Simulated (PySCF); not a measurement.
The calculation's input:

```
{"job": {"kind": "epr", "basis": "pcH-1"}, "charge": 0, "multiplicity": 2}
C      2.582456     0.198709     0.447856
C      1.705470    -0.554269    -0.553294
C      0.252675    -0.229869    -0.331381
C     -0.269675     0.966584    -0.862203
C     -1.609084     1.314476    -0.637609
C     -2.436067     0.522962     0.088835
C     -1.973520    -0.759405     0.687531
C     -0.540723    -1.052431     0.403628
H      2.323502    -0.088690     1.464717
H      3.633638    -0.025437     0.280054
H      2.436448     1.272101     0.348517
H      1.866965    -1.628168    -0.439849
H      1.993669    -0.271154    -1.567932
H      0.364100     1.613392    -1.448059
H     -1.984758     2.237284    -1.058625
H     -3.466735     0.798573     0.255029
H     -2.140759    -0.745025     1.777835
H     -2.602729    -1.589367     0.323852
H     -0.144675    -1.971015     0.813637
```

Command:

```sh
OMP_NUM_THREADS=1 python probes_run.py task.json out
```

Geometry: GFN2-xTB.

Method: PySCF 2.14.0, density-fitted response routines, UKS B3LYP, pcH-1 on C H, non-relativistic, mean-field spin-orbit, GIAO.

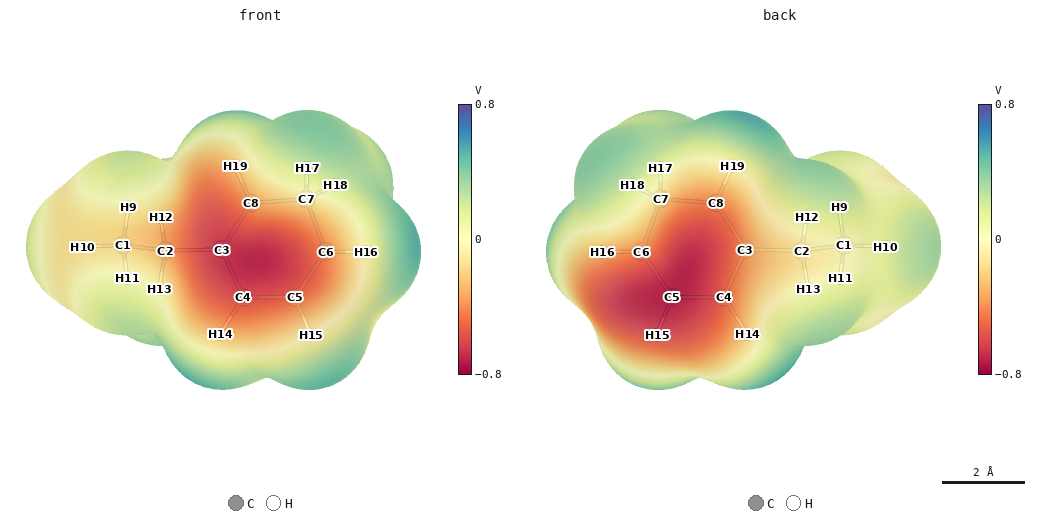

C₈H₁₁ (SMILES CCC1=CC=CC[CH]1) (doublet). The electrostatic potential painted on the density surface at 0.001 e/bohr³, seen from the front and from behind; the colour scale runs from red (negative) to blue (positive).

> Describe the electrostatic potential map.

The most negative region (about −0.7 V) lies over the π face of C3, C4 and C5, the most positive (about +0.5 V) over H14, H15, H16 and H19.

Time and hardware: the PySCF run behind this (19 atoms in its input) took 90 s (wall time) on one thread of Arm Neoverse V1, with a peak memory of 0.97 GiB. The host was shared, so the time is rough.
